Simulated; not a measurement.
System: FePdF₅, space group P1, 7 atoms in the cell, a cell with substituted atoms, cell charge +1 e.

```
Pd F Fe
1.0
     5.31634    0.02935   -0.05838
     0.05727    4.74092   -0.02946
    -0.58549   -1.08722    3.33279
Pd F Fe
1 5 1
Direct
  0.99628 0.00370 0.02076
  0.12505 0.26210 0.80354
  0.85908 0.74426 0.23536
  0.49285 0.49790 0.51444
  0.66890 0.12314 0.86127
  0.32733 0.84452 0.07339
  0.50023 0.52752 0.01977
```

Method: DFT with r2SCAN, PAW plane waves, Ueff = 3.83 eV on Pd d, spin-polarised, 4×4×5 k mesh, 500 eV cutoff.

What does the calculation give for the electronic structure?

There is a gap; over the k points computed it is 1.01 eV. By projected weight, the top eV of the valence band is F (55 %) and Fe (40 %); the bottom eV of the conduction band is Fe (55 %), Pd (30 %) and F (15 %). The two spin channels differ: the cell has a net moment of 4.0 μB, with spin down in the majority.

Gaps of Fe, Co and Ni magnets come out somewhat low on these PAW datasets. The structure was built from a prototype or by substitution, so it need not be a known phase. The cell carries a charge of +1 e on a uniform background.

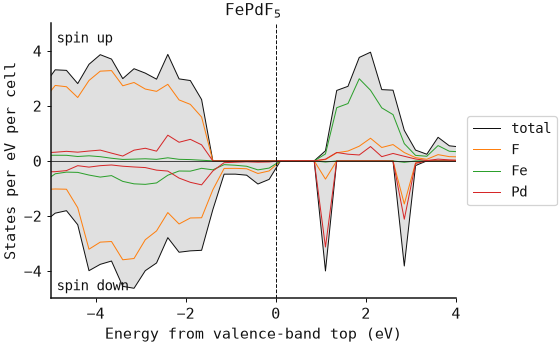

Density of states. Energies are counted from the top of the valence band. The partial curves are projected on Löwdin-orthogonalised atomic shells. Spin-down states are drawn negative.

Cost: the run behind this (7 atoms in its input) took 1.7 min (wall time) on one thread (processor not recorded). The program was a development build.
